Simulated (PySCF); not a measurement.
C4H10O2Si (SiHMe2(OAc))

```xyz
17

Si    0.7311    0.6645    0.4238
H     0.8575    0.6670    1.9096
C     2.4055    0.4931   -0.3808
H     2.3103    0.4416   -1.4764
H     2.9148   -0.4202   -0.0376
H     3.0453    1.3547   -0.1331
C    -0.2135    2.1462   -0.1978
H     0.3194    3.0766    0.0548
H    -1.2109    2.1754    0.2638
H    -0.3309    2.1056   -1.2920
O    -0.0714   -0.7934   -0.0349
C    -1.2959   -1.0648    0.4278
C    -1.8093   -2.3895   -0.0530
O    -1.9035   -0.3084    1.1441
H    -2.7716   -2.6129    0.4204
H    -1.0765   -3.1785    0.1680
H    -1.9290   -2.3575   -1.1464
```

Geometry: PBE0-D3(BJ)/def2-SVP.

Level of theory: PBE0/pcSseg-1, SCF density, gas phase, non-relativistic (PySCF 2.14.0).

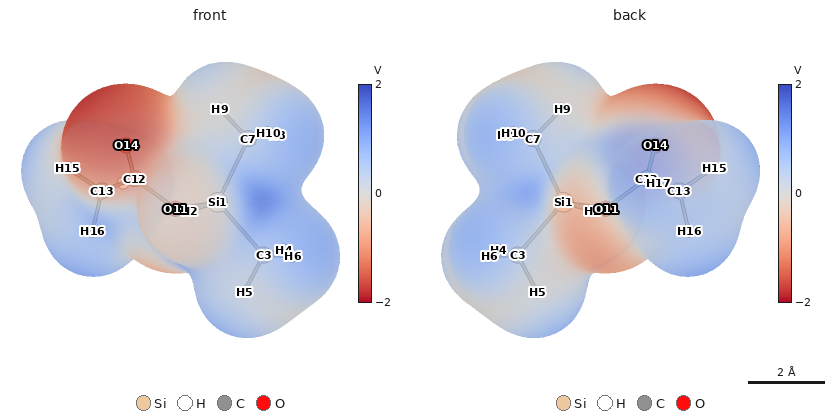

Figure 1. The molecular electrostatic potential painted on the density surface at 0.002 e/bohr³, seen from the front and from behind; the colour scale runs from red (negative) to blue (positive).

### Which sites attract a positive test charge, and which a negative one?

A positive charge is drawn to the negative regions and a negative charge to the positive ones. The most negative region (about −1.7 V) lies over O14, the most positive (about +1.3 V) over Si1. O14 is a likely acceptor of a hydrogen bond.

### How polar is the molecule by this calculation?

Its dipole moment is 2.15 D.

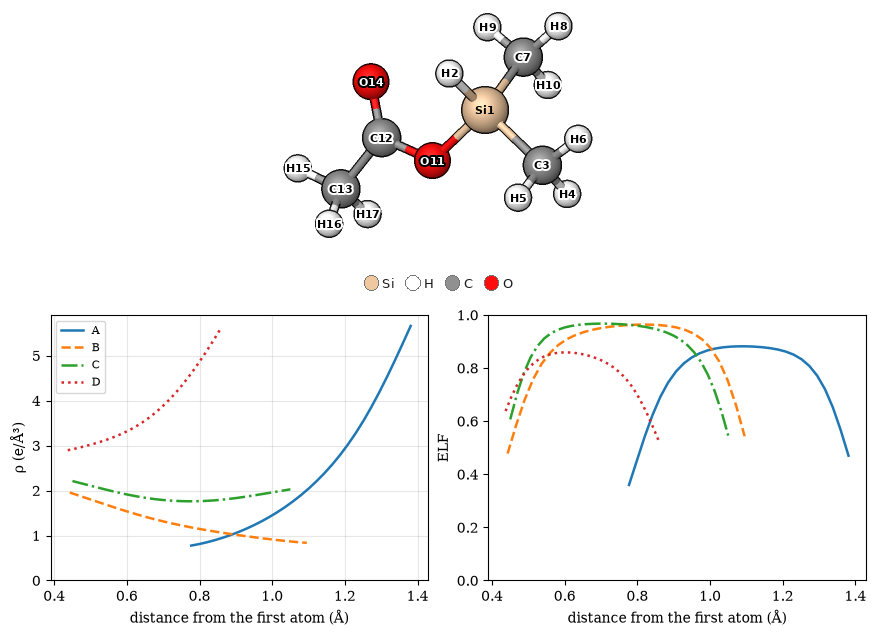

Figure 2. Total electron density and electron localisation function along straight lines between neighbouring atoms. The curves leave out the atomic cores. The structure is drawn too.

### Which curve belongs to which contact (C–C, C–O, C–Si and Si–O)? The first atom named is at distance zero.

Curve A: Si–O (1.73 Å): ρ at the midpoint is about 0.95 e/Å³; the ELF peaks at about 0.90 between the atoms; a shared but strongly polarised pair. Curve B: C–Si (1.86 Å): ρ at the midpoint is about 0.98 e/Å³; the ELF peaks at about 0.95 between the atoms; a covalent bond. Curve C: C–C (1.50 Å): ρ at the midpoint is about 1.8 e/Å³; the ELF peaks at about 0.95 between the atoms; a covalent bond. Curve D: C–O (1.21 Å): ρ is about 3.3 e/Å³ halfway; the ELF peaks at about 0.85 between the atoms; a multiple bond.

Run time: the PBE0/pcSseg-1 NMR shielding run behind this (17 atoms in its input) took 45 s of wall time on one thread of AMD EPYC, with a peak memory of 1.1 GiB. The host was shared with other jobs.
